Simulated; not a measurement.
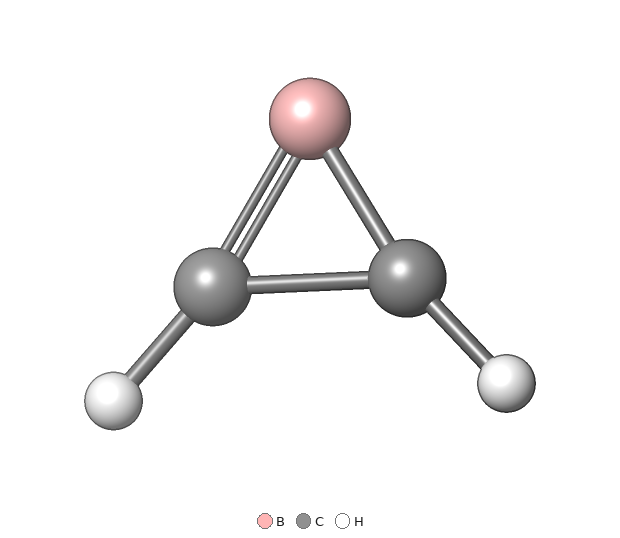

The species has charge +1 and is a spin singlet. Computed geometry: PBE0-D4/def2-TZVP optimisation. No frequency run is at hand to confirm it as a minimum. Level of theory: RKS PBE0-D4/def2-TZVPP.

Computed properties:

The species is C2H2B(+) (`b1c[cH+]1`).
- HOMO energy (Kohn–Sham orbital): −17.18 eV
- LUMO energy (Kohn–Sham orbital): −10.77 eV
- HOMO–LUMO gap: 6.41 eV

Cost: the PBE0-D4/def2-TZVPP run behind this (5 atoms in its input) took 0.7 s of wall time on 2 threads of Arm Neoverse V2. The host was shared, and the program was a development build.
